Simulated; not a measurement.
## Run report: C₃H₆ClF, molecular dynamics (part 1 of 5)

System: C₃H₆ClF.
Method: UKS PBE-D4/STO-3G.

It belongs to a series of runs on one base structure; here: dynamics from the start. Figures and captions count atoms from 1; the log counts them from 0 in places.

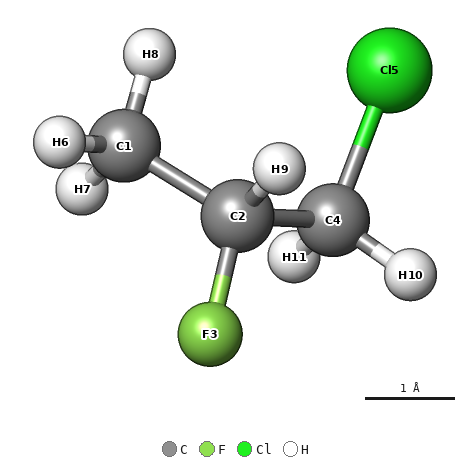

Fig. 1: The input geometry (ball-and-stick view, seen at a tilt; atoms are numbered from 1 in the order of the input). Bond lengths as drawn: C–C 1.57 to 1.59 Å, C–Cl 1.85 Å, C–F 1.41 Å and C–H 1.11 to 1.13 Å.

Input file:
```yaml
crystal:
  periodic: [false, false, false]
  atoms:
    - { symbol: C, position_ang: [-1.062623, -0.544665, 0.593786] }
    - { symbol: C, position_ang: [0.360943, 0.116606, 0.560632] }
    - { symbol: F, position_ang: [1.32321, -0.686759, 1.214486] }
    - { symbol: C, position_ang: [0.856929, 0.337985, -0.929564] }
    - { symbol: Cl, position_ang: [-0.215684, 1.549516, -1.82693] }
    - { symbol: H, position_ang: [-1.398742, -0.670255, 1.639348] }
    - { symbol: H, position_ang: [-1.038488, -1.534235, 0.10163] }
    - { symbol: H, position_ang: [-1.778864, 0.106188, 0.059496] }
    - { symbol: H, position_ang: [0.299846, 1.130529, 1.050792] }
    - { symbol: H, position_ang: [1.889371, 0.750637, -0.937607] }
    - { symbol: H, position_ang: [0.829501, -0.612447, -1.505469] }
magnetization:
  spin_polarized: true
basis:
  gaussian: { orbitals: STO-3G }
hamiltonian:
  xc: pbe
  dispersion: d4
md:
  timestep: 0.5
  n_steps: 476
  ensemble: nvt_langevin
  temperature: 2000.0
  initial_velocities: maxwell_boltzmann
  seed: 338721
  friction: 0.005
```

Command:
```bash
dft run input.yaml --threads 1 --pin off --max-ram 2048MiB --backend cpu --events-out ev --progress --plain --runs-dir out
```

The program's output:
```
Engine: dft, aarch64-unknown-linux-gnu
Functional definition: PBE
  parameter kappa = 0.804
  parameter beta = 0.06672455060314922
  exchange = pbe_x(kappa = kappa, mu = beta*pi^2/3)
  correlation = pbe_c(beta = beta)
514 factors; integrals over basis functions are off by at most 1.7e-5 eV
mean field evaluation 1: about -18220.7807 eV, gradient 1.2e1 eV
mean field evaluation 2: about -18219.3330 eV, gradient 2.0e1 eV
mean field evaluation 4: about -18221.7464 eV, gradient 4.8e-1 eV
mean field evaluation 8: about -18221.6236 eV, gradient 3.0e-2 eV
mean field -18221.62357114 eV, -669.6323151793 hartree, gradient 3.9e-5 eV, S^2 0.000000; 0 other end points of the search recorded, 0 dependent functions left out
the calculation of the forces begins
reference -18221.62359337 eV, -669.6323159961 hartree; 25, 25 occupied and 10, 10 virtual orbitals, 514 factors
md step     0: t =     0.00 fs  T =  1818.2 K  F+E_penalty+E_count = -18221.82643436 eV  E_kin = 2.585200 eV  (22 SCF iters)
these checks for a lower state are left out or cut short: starts, cluster_reference, orbital_swaps, neighbouring_geometries, increment
514 factors; integrals over basis functions are off by at most 1.7e-5 eV
mean field evaluation 16: about -18221.5133 eV, gradient 1.4e-1 eV
mean field -18221.51344411 eV, -669.6282680857 hartree, gradient 2.1e-5 eV, S^2 0.000000; 0 other end points of the search recorded, 0 dependent functions left out
the calculation of the forces begins
reference -18221.51346623 eV, -669.6282688986 hartree; 25, 25 occupied and 10, 10 virtual orbitals, 514 factors
md step     1: t =     0.50 fs  T =  1777.1 K  F+E_penalty+E_count = -18221.71671906 eV  E_kin = 2.526716 eV  (26 SCF iters, 3 dispersion substeps)
[... from here on the SCF iterations and repeated set-up lines of each step are left out, up to the last step ...]
md step     2: t =     1.00 fs  T =  1515.4 K  F+E_penalty+E_count = -18221.39551210 eV  E_kin = 2.154690 eV  (26 SCF iters, 3 dispersion substeps)
md step     3: t =     1.50 fs  T =  1229.7 K  F+E_penalty+E_count = -18220.98147190 eV  E_kin = 1.748452 eV  (26 SCF iters, 3 dispersion substeps)
md step     4: t =     2.00 fs  T =  1017.3 K  F+E_penalty+E_count = -18220.69306985 eV  E_kin = 1.446493 eV  (26 SCF iters, 3 dispersion substeps)
md step     5: t =     2.50 fs  T =   991.3 K  F+E_penalty+E_count = -18220.68867023 eV  E_kin = 1.409475 eV  (26 SCF iters, 3 dispersion substeps)
md step     6: t =     3.00 fs  T =  1112.6 K  F+E_penalty+E_count = -18220.88346930 eV  E_kin = 1.581983 eV  (26 SCF iters, 3 dispersion substeps)
md step     7: t =     3.50 fs  T =  1278.7 K  F+E_penalty+E_count = -18221.07702846 eV  E_kin = 1.818102 eV  (26 SCF iters, 3 dispersion substeps)
md step     8: t =     4.00 fs  T =  1347.8 K  F+E_penalty+E_count = -18221.13151259 eV  E_kin = 1.916362 eV  (25 SCF iters, 3 dispersion substeps)
md step     9: t =     4.50 fs  T =  1253.7 K  F+E_penalty+E_count = -18221.00212960 eV  E_kin = 1.782656 eV  (26 SCF iters, 3 dispersion substeps)
md step    10: t =     5.00 fs  T =  1086.0 K  F+E_penalty+E_count = -18220.74051798 eV  E_kin = 1.544108 eV  (26 SCF iters, 3 dispersion substeps)
md step    11: t =     5.50 fs  T =   882.1 K  F+E_penalty+E_count = -18220.43901176 eV  E_kin = 1.254289 eV  (26 SCF iters, 3 dispersion substeps)
md step    12: t =     6.00 fs  T =   704.0 K  F+E_penalty+E_count = -18220.17082769 eV  E_kin = 1.000951 eV  (26 SCF iters, 3 dispersion substeps)
md step    13: t =     6.50 fs  T =   535.2 K  F+E_penalty+E_count = -18219.98189813 eV  E_kin = 0.760982 eV  (27 SCF iters, 3 dispersion substeps)
md step    14: t =     7.00 fs  T =   497.0 K  F+E_penalty+E_count = -18219.91152782 eV  E_kin = 0.706698 eV  (22 SCF iters, 3 dispersion substeps)
md step    15: t =     7.50 fs  T =   543.5 K  F+E_penalty+E_count = -18219.97188473 eV  E_kin = 0.772718 eV  (21 SCF iters, 3 dispersion substeps)
md step    16: t =     8.00 fs  T =   680.2 K  F+E_penalty+E_count = -18220.15084997 eV  E_kin = 0.967104 eV  (26 SCF iters, 3 dispersion substeps)
md step    17: t =     8.50 fs  T =   892.5 K  F+E_penalty+E_count = -18220.42420235 eV  E_kin = 1.269078 eV  (24 SCF iters, 3 dispersion substeps)
md step    18: t =     9.00 fs  T =  1106.1 K  F+E_penalty+E_count = -18220.73047327 eV  E_kin = 1.572714 eV  (26 SCF iters, 3 dispersion substeps)
md step    19: t =     9.50 fs  T =  1327.4 K  F+E_penalty+E_count = -18220.99329803 eV  E_kin = 1.887365 eV  (26 SCF iters, 3 dispersion substeps)
md step    20: t =    10.00 fs  T =  1444.4 K  F+E_penalty+E_count = -18221.12704909 eV  E_kin = 2.053782 eV  (26 SCF iters, 3 dispersion substeps)
md step    21: t =    10.50 fs  T =  1414.5 K  F+E_penalty+E_count = -18221.05180728 eV  E_kin = 2.011162 eV  (26 SCF iters, 3 dispersion substeps)
md step    22: t =    11.00 fs  T =  1245.7 K  F+E_penalty+E_count = -18220.76439460 eV  E_kin = 1.771148 eV  (26 SCF iters, 3 dispersion substeps)
md step    23: t =    11.50 fs  T =   920.6 K  F+E_penalty+E_count = -18220.38221606 eV  E_kin = 1.308942 eV  (26 SCF iters, 3 dispersion substeps)
md step    24: t =    12.00 fs  T =   758.6 K  F+E_penalty+E_count = -18220.12661190 eV  E_kin = 1.078582 eV  (26 SCF iters, 3 dispersion substeps)
md step    25: t =    12.50 fs  T =   815.2 K  F+E_penalty+E_count = -18220.18000605 eV  E_kin = 1.159038 eV  (25 SCF iters, 3 dispersion substeps)
md step    26: t =    13.00 fs  T =  1080.9 K  F+E_penalty+E_count = -18220.48782192 eV  E_kin = 1.536885 eV  (26 SCF iters, 3 dispersion substeps)
md step    27: t =    13.50 fs  T =  1307.2 K  F+E_penalty+E_count = -18220.82460551 eV  E_kin = 1.858694 eV  (26 SCF iters, 3 dispersion substeps)
md step    28: t =    14.00 fs  T =  1443.6 K  F+E_penalty+E_count = -18221.02770206 eV  E_kin = 2.052558 eV  (26 SCF iters, 3 dispersion substeps)
md step    29: t =    14.50 fs  T =  1510.6 K  F+E_penalty+E_count = -18221.04992337 eV  E_kin = 2.147825 eV  (26 SCF iters, 3 dispersion substeps)
md step    30: t =    15.00 fs  T =  1445.3 K  F+E_penalty+E_count = -18220.91615564 eV  E_kin = 2.054978 eV  (26 SCF iters, 3 dispersion substeps)
md step    31: t =    15.50 fs  T =  1291.6 K  F+E_penalty+E_count = -18220.68521621 eV  E_kin = 1.836429 eV  (26 SCF iters, 3 dispersion substeps)
md step    32: t =    16.00 fs  T =  1151.2 K  F+E_penalty+E_count = -18220.43157850 eV  E_kin = 1.636814 eV  (26 SCF iters, 3 dispersion substeps)
md step    33: t =    16.50 fs  T =  1021.3 K  F+E_penalty+E_count = -18220.22399080 eV  E_kin = 1.452179 eV  (27 SCF iters, 3 dispersion substeps)
md step    34: t =    17.00 fs  T =   933.1 K  F+E_penalty+E_count = -18220.11271258 eV  E_kin = 1.326759 eV  (26 SCF iters, 3 dispersion substeps)
md step    35: t =    17.50 fs  T =   919.4 K  F+E_penalty+E_count = -18220.12847808 eV  E_kin = 1.307191 eV  (27 SCF iters, 3 dispersion substeps)
md step    36: t =    18.00 fs  T =  1044.6 K  F+E_penalty+E_count = -18220.26288980 eV  E_kin = 1.485217 eV  (24 SCF iters, 3 dispersion substeps)
md step    37: t =    18.50 fs  T =  1247.4 K  F+E_penalty+E_count = -18220.49074494 eV  E_kin = 1.773634 eV  (27 SCF iters, 3 dispersion substeps)
md step    38: t =    19.00 fs  T =  1563.6 K  F+E_penalty+E_count = -18220.78138874 eV  E_kin = 2.223159 eV  (26 SCF iters, 3 dispersion substeps)
md step    39: t =    19.50 fs  T =  1626.9 K  F+E_penalty+E_count = -18221.06507143 eV  E_kin = 2.313175 eV  (26 SCF iters, 3 dispersion substeps)
md step    40: t =    20.00 fs  T =  1755.1 K  F+E_penalty+E_count = -18221.27232368 eV  E_kin = 2.495517 eV  (26 SCF iters, 3 dispersion substeps)
md step    41: t =    20.50 fs  T =  1755.5 K  F+E_penalty+E_count = -18221.32783156 eV  E_kin = 2.496112 eV  (26 SCF iters, 3 dispersion substeps)
md step    42: t =    21.00 fs  T =  1606.2 K  F+E_penalty+E_count = -18221.16163540 eV  E_kin = 2.283758 eV  (26 SCF iters, 3 dispersion substeps)
md step    43: t =    21.50 fs  T =  1407.4 K  F+E_penalty+E_count = -18220.78263692 eV  E_kin = 2.001179 eV  (26 SCF iters, 3 dispersion substeps)
md step    44: t =    22.00 fs  T =  1109.4 K  F+E_penalty+E_count = -18220.32753859 eV  E_kin = 1.577456 eV  (26 SCF iters, 3 dispersion substeps)
md step    45: t =    22.50 fs  T =   908.8 K  F+E_penalty+E_count = -18220.06497340 eV  E_kin = 1.292154 eV  (26 SCF iters, 3 dispersion substeps)
md step    46: t =    23.00 fs  T =   952.4 K  F+E_penalty+E_count = -18220.12573705 eV  E_kin = 1.354110 eV  (26 SCF iters, 3 dispersion substeps)
md step    47: t =    23.50 fs  T =  1150.1 K  F+E_penalty+E_count = -18220.38875435 eV  E_kin = 1.635214 eV  (26 SCF iters, 3 dispersion substeps)
md step    48: t =    24.00 fs  T =  1367.7 K  F+E_penalty+E_count = -18220.63034125 eV  E_kin = 1.944736 eV  (26 SCF iters, 3 dispersion substeps)
md step    49: t =    24.50 fs  T =  1375.9 K  F+E_penalty+E_count = -18220.68188173 eV  E_kin = 1.956311 eV  (26 SCF iters, 3 dispersion substeps)
md step    50: t =    25.00 fs  T =  1281.1 K  F+E_penalty+E_count = -18220.52479235 eV  E_kin = 1.821615 eV  (26 SCF iters, 3 dispersion substeps)
md step    51: t =    25.50 fs  T =  1118.3 K  F+E_penalty+E_count = -18220.23668528 eV  E_kin = 1.590116 eV  (27 SCF iters, 3 dispersion substeps)
md step    52: t =    26.00 fs  T =   865.7 K  F+E_penalty+E_count = -18219.91370949 eV  E_kin = 1.230930 eV  (28 SCF iters, 3 dispersion substeps)
md step    53: t =    26.50 fs  T =   729.7 K  F+E_penalty+E_count = -18219.63652646 eV  E_kin = 1.037495 eV  (29 SCF iters, 3 dispersion substeps)
md step    54: t =    27.00 fs  T =   622.6 K  F+E_penalty+E_count = -18219.47091333 eV  E_kin = 0.885272 eV  (29 SCF iters, 3 dispersion substeps)
md step    55: t =    27.50 fs  T =   618.3 K  F+E_penalty+E_count = -18219.44511994 eV  E_kin = 0.879069 eV  (25 SCF iters, 3 dispersion substeps)
md step    56: t =    28.00 fs  T =   696.1 K  F+E_penalty+E_count = -18219.54272224 eV  E_kin = 0.989705 eV  (29 SCF iters, 3 dispersion substeps)
md step    57: t =    28.50 fs  T =   852.7 K  F+E_penalty+E_count = -18219.73905881 eV  E_kin = 1.212481 eV  (29 SCF iters, 3 dispersion substeps)
md step    58: t =    29.00 fs  T =  1124.0 K  F+E_penalty+E_count = -18220.01069427 eV  E_kin = 1.598227 eV  (29 SCF iters, 3 dispersion substeps)
md step    59: t =    29.50 fs  T =  1297.7 K  F+E_penalty+E_count = -18220.30768169 eV  E_kin = 1.845188 eV  (29 SCF iters, 3 dispersion substeps)
md step    60: t =    30.00 fs  T =  1506.9 K  F+E_penalty+E_count = -18220.57475659 eV  E_kin = 2.142651 eV  (28 SCF iters, 3 dispersion substeps)
md step    61: t =    30.50 fs  T =  1725.7 K  F+E_penalty+E_count = -18220.75035949 eV  E_kin = 2.453742 eV  (27 SCF iters, 3 dispersion substeps)
md step    62: t =    31.00 fs  T =  1732.8 K  F+E_penalty+E_count = -18220.75253112 eV  E_kin = 2.463823 eV  (27 SCF iters, 3 dispersion substeps)
md step    63: t =    31.50 fs  T =  1649.2 K  F+E_penalty+E_count = -18220.55123241 eV  E_kin = 2.344883 eV  (27 SCF iters, 3 dispersion substeps)
md step    64: t =    32.00 fs  T =  1444.0 K  F+E_penalty+E_count = -18220.21820529 eV  E_kin = 2.053211 eV  (27 SCF iters, 3 dispersion substeps)
md step    65: t =    32.50 fs  T =  1265.7 K  F+E_penalty+E_count = -18219.93338058 eV  E_kin = 1.799677 eV  (27 SCF iters, 3 dispersion substeps)
md step    66: t =    33.00 fs  T =  1312.2 K  F+E_penalty+E_count = -18219.89474039 eV  E_kin = 1.865701 eV  (27 SCF iters, 3 dispersion substeps)
md step    67: t =    33.50 fs  T =  1509.9 K  F+E_penalty+E_count = -18220.13497736 eV  E_kin = 2.146801 eV  (27 SCF iters, 3 dispersion substeps)
md step    68: t =    34.00 fs  T =  1773.2 K  F+E_penalty+E_count = -18220.45946149 eV  E_kin = 2.521208 eV  (28 SCF iters, 3 dispersion substeps)
md step    69: t =    34.50 fs  T =  1879.9 K  F+E_penalty+E_count = -18220.64908676 eV  E_kin = 2.672916 eV  (27 SCF iters, 3 dispersion substeps)
md step    70: t =    35.00 fs  T =  1860.5 K  F+E_penalty+E_count = -18220.63139543 eV  E_kin = 2.645427 eV  (27 SCF iters, 3 dispersion substeps)
md step    71: t =    35.50 fs  T =  1704.7 K  F+E_penalty+E_count = -18220.43857262 eV  E_kin = 2.423861 eV  (27 SCF iters, 3 dispersion substeps)
md step    72: t =    36.00 fs  T =  1570.7 K  F+E_penalty+E_count = -18220.14459432 eV  E_kin = 2.233318 eV  (27 SCF iters, 3 dispersion substeps)
md step    73: t =    36.50 fs  T =  1312.3 K  F+E_penalty+E_count = -18219.83411449 eV  E_kin = 1.865936 eV  (28 SCF iters, 3 dispersion substeps)
md step    74: t =    37.00 fs  T =  1210.5 K  F+E_penalty+E_count = -18219.58394384 eV  E_kin = 1.721128 eV  (26 SCF iters, 3 dispersion substeps)
md step    75: t =    37.50 fs  T =  1130.5 K  F+E_penalty+E_count = -18219.43425469 eV  E_kin = 1.607357 eV  (27 SCF iters, 3 dispersion substeps)
md step    76: t =    38.00 fs  T =  1167.5 K  F+E_penalty+E_count = -18219.40342706 eV  E_kin = 1.660040 eV  (27 SCF iters, 3 dispersion substeps)
md step    77: t =    38.50 fs  T =  1256.6 K  F+E_penalty+E_count = -18219.49012786 eV  E_kin = 1.786710 eV  (27 SCF iters, 3 dispersion substeps)
md step    78: t =    39.00 fs  T =  1320.8 K  F+E_penalty+E_count = -18219.67873594 eV  E_kin = 1.877942 eV  (26 SCF iters, 3 dispersion substeps)
md step    79: t =    39.50 fs  T =  1513.0 K  F+E_penalty+E_count = -18219.93562766 eV  E_kin = 2.151329 eV  (26 SCF iters, 3 dispersion substeps)
md step    80: t =    40.00 fs  T =  1696.1 K  F+E_penalty+E_count = -18220.21652586 eV  E_kin = 2.411688 eV  (27 SCF iters, 3 dispersion substeps)
md step    81: t =    40.50 fs  T =  1923.2 K  F+E_penalty+E_count = -18220.47334954 eV  E_kin = 2.734483 eV  (27 SCF iters, 3 dispersion substeps)
md step    82: t =    41.00 fs  T =  2149.6 K  F+E_penalty+E_count = -18220.65222011 eV  E_kin = 3.056453 eV  (26 SCF iters, 3 dispersion substeps)
md step    83: t =    41.50 fs  T =  2090.8 K  F+E_penalty+E_count = -18220.67543503 eV  E_kin = 2.972759 eV  (26 SCF iters, 3 dispersion substeps)
md step    84: t =    42.00 fs  T =  1963.3 K  F+E_penalty+E_count = -18220.51631822 eV  E_kin = 2.791469 eV  (26 SCF iters, 3 dispersion substeps)
md step    85: t =    42.50 fs  T =  1796.1 K  F+E_penalty+E_count = -18220.24606297 eV  E_kin = 2.553846 eV  (26 SCF iters, 3 dispersion substeps)
md step    86: t =    43.00 fs  T =  1637.9 K  F+E_penalty+E_count = -18220.05123583 eV  E_kin = 2.328889 eV  (26 SCF iters, 3 dispersion substeps)
md step    87: t =    43.50 fs  T =  1706.5 K  F+E_penalty+E_count = -18220.11228113 eV  E_kin = 2.426407 eV  (26 SCF iters, 3 dispersion substeps)
md step    88: t =    44.00 fs  T =  1934.5 K  F+E_penalty+E_count = -18220.39770569 eV  E_kin = 2.750574 eV  (26 SCF iters, 3 dispersion substeps)
md step    89: t =    44.50 fs  T =  2235.5 K  F+E_penalty+E_count = -18220.71717807 eV  E_kin = 3.178499 eV  (26 SCF iters, 3 dispersion substeps)
md step    90: t =    45.00 fs  T =  2313.7 K  F+E_penalty+E_count = -18220.89167485 eV  E_kin = 3.289752 eV  (26 SCF iters, 3 dispersion substeps)
md step    91: t =    45.50 fs  T =  2305.1 K  F+E_penalty+E_count = -18220.85049577 eV  E_kin = 3.277474 eV  (26 SCF iters, 3 dispersion substeps)
md step    92: t =    46.00 fs  T =  2088.8 K  F+E_penalty+E_count = -18220.61517689 eV  E_kin = 2.970049 eV  (26 SCF iters, 3 dispersion substeps)
md step    93: t =    46.50 fs  T =  1800.7 K  F+E_penalty+E_count = -18220.25871722 eV  E_kin = 2.560273 eV  (26 SCF iters, 3 dispersion substeps)
md step    94: t =    47.00 fs  T =  1549.0 K  F+E_penalty+E_count = -18219.88917545 eV  E_kin = 2.202409 eV  (24 SCF iters, 3 dispersion substeps)
md step    95: t =    47.50 fs  T =  1369.8 K  F+E_penalty+E_count = -18219.60475122 eV  E_kin = 1.947694 eV  (27 SCF iters, 3 dispersion substeps)
md step    96: t =    48.00 fs  T =  1270.4 K  F+E_penalty+E_count = -18219.47207574 eV  E_kin = 1.806263 eV  (27 SCF iters, 3 dispersion substeps)
md step    97: t =    48.50 fs  T =  1326.1 K  F+E_penalty+E_count = -18219.47320404 eV  E_kin = 1.885559 eV  (27 SCF iters, 3 dispersion substeps)
md step    98: t =    49.00 fs  T =  1355.7 K  F+E_penalty+E_count = -18219.55600644 eV  E_kin = 1.927573 eV  (27 SCF iters, 3 dispersion substeps)
md step    99: t =    49.50 fs  T =  1465.0 K  F+E_penalty+E_count = -18219.69062184 eV  E_kin = 2.083048 eV  (27 SCF iters, 3 dispersion substeps)
md step   100: t =    50.00 fs  T =  1517.2 K  F+E_penalty+E_count = -18219.85825957 eV  E_kin = 2.157284 eV  (27 SCF iters, 3 dispersion substeps)
md step   101: t =    50.50 fs  T =  1615.3 K  F+E_penalty+E_count = -18220.02534654 eV  E_kin = 2.296795 eV  (28 SCF iters, 3 dispersion substeps)
md step   102: t =    51.00 fs  T =  1712.8 K  F+E_penalty+E_count = -18220.15262893 eV  E_kin = 2.435302 eV  (27 SCF iters, 3 dispersion substeps)
md step   103: t =    51.50 fs  T =  1758.1 K  F+E_penalty+E_count = -18220.21550742 eV  E_kin = 2.499835 eV  (27 SCF iters, 3 dispersion substeps)
md step   104: t =    52.00 fs  T =  1830.2 K  F+E_penalty+E_count = -18220.21143800 eV  E_kin = 2.602251 eV  (27 SCF iters, 3 dispersion substeps)
md step   105: t =    52.50 fs  T =  1836.3 K  F+E_penalty+E_count = -18220.18738469 eV  E_kin = 2.610897 eV  (26 SCF iters, 3 dispersion substeps)
md step   106: t =    53.00 fs  T =  1877.0 K  F+E_penalty+E_count = -18220.20275010 eV  E_kin = 2.668828 eV  (26 SCF iters, 3 dispersion substeps)
md step   107: t =    53.50 fs  T =  1923.0 K  F+E_penalty+E_count = -18220.23725552 eV  E_kin = 2.734276 eV  (26 SCF iters, 3 dispersion substeps)
md step   108: t =    54.00 fs  T =  1910.1 K  F+E_penalty+E_count = -18220.21935031 eV  E_kin = 2.715954 eV  (26 SCF iters, 3 dispersion substeps)
md step   109: t =    54.50 fs  T =  1882.0 K  F+E_penalty+E_count = -18220.13571430 eV  E_kin = 2.675891 eV  (26 SCF iters, 3 dispersion substeps)
md step   110: t =    55.00 fs  T =  1789.0 K  F+E_penalty+E_count = -18220.05559405 eV  E_kin = 2.543650 eV  (26 SCF iters, 3 dispersion substeps)
md step   111: t =    55.50 fs  T =  1809.3 K  F+E_penalty+E_count = -18220.03271289 eV  E_kin = 2.572625 eV  (25 SCF iters, 3 dispersion substeps)
md step   112: t =    56.00 fs  T =  1766.4 K  F+E_penalty+E_count = -18220.04146875 eV  E_kin = 2.511509 eV  (26 SCF iters, 3 dispersion substeps)
md step   113: t =    56.50 fs  T =  1812.2 K  F+E_penalty+E_count = -18220.02038801 eV  E_kin = 2.576653 eV  (24 SCF iters, 3 dispersion substeps)
md step   114: t =    57.00 fs  T =  1729.1 K  F+E_penalty+E_count = -18219.92063609 eV  E_kin = 2.458536 eV  (26 SCF iters, 3 dispersion substeps)
md step   115: t =    57.50 fs  T =  1599.9 K  F+E_penalty+E_count = -18219.75584960 eV  E_kin = 2.274786 eV  (27 SCF iters, 3 dispersion substeps)
md step   116: t =    58.00 fs  T =  1458.9 K  F+E_penalty+E_count = -18219.57713191 eV  E_kin = 2.074324 eV  (26 SCF iters, 3 dispersion substeps)
md step   117: t =    58.50 fs  T =  1316.4 K  F+E_penalty+E_count = -18219.44343260 eV  E_kin = 1.871758 eV  (27 SCF iters, 3 dispersion substeps)
md step   118: t =    59.00 fs  T =  1273.0 K  F+E_penalty+E_count = -18219.39626796 eV  E_kin = 1.810084 eV  (26 SCF iters, 3 dispersion substeps)
md step   119: t =    59.50 fs  T =  1340.3 K  F+E_penalty+E_count = -18219.44247959 eV  E_kin = 1.905694 eV  (27 SCF iters, 3 dispersion substeps)
md step   120: t =    60.00 fs  T =  1429.3 K  F+E_penalty+E_count = -18219.55680264 eV  E_kin = 2.032327 eV  (26 SCF iters, 3 dispersion substeps)
md step   121: t =    60.50 fs  T =  1549.9 K  F+E_penalty+E_count = -18219.71267410 eV  E_kin = 2.203704 eV  (27 SCF iters, 3 dispersion substeps)
md step   122: t =    61.00 fs  T =  1638.7 K  F+E_penalty+E_count = -18219.88968957 eV  E_kin = 2.329989 eV  (26 SCF iters, 3 dispersion substeps)
md step   123: t =    61.50 fs  T =  1765.3 K  F+E_penalty+E_count = -18220.07484189 eV  E_kin = 2.510017 eV  (26 SCF iters, 3 dispersion substeps)
md step   124: t =    62.00 fs  T =  1968.0 K  F+E_penalty+E_count = -18220.24356462 eV  E_kin = 2.798222 eV  (26 SCF iters, 3 dispersion substeps)
md step   125: t =    62.50 fs  T =  2039.7 K  F+E_penalty+E_count = -18220.38046977 eV  E_kin = 2.900198 eV  (26 SCF iters, 3 dispersion substeps)
md step   126: t =    63.00 fs  T =  2204.1 K  F+E_penalty+E_count = -18220.50371290 eV  E_kin = 3.133867 eV  (26 SCF iters, 3 dispersion substeps)
```

Time and hardware: a run of the PBE-D4/STO-3G dynamics calculation behind this (11 atoms in its input) needed 25 min of wall time on one thread of Arm Neoverse V1, with a peak memory of 0.11 GiB. The host was shared, and the program was a development build.
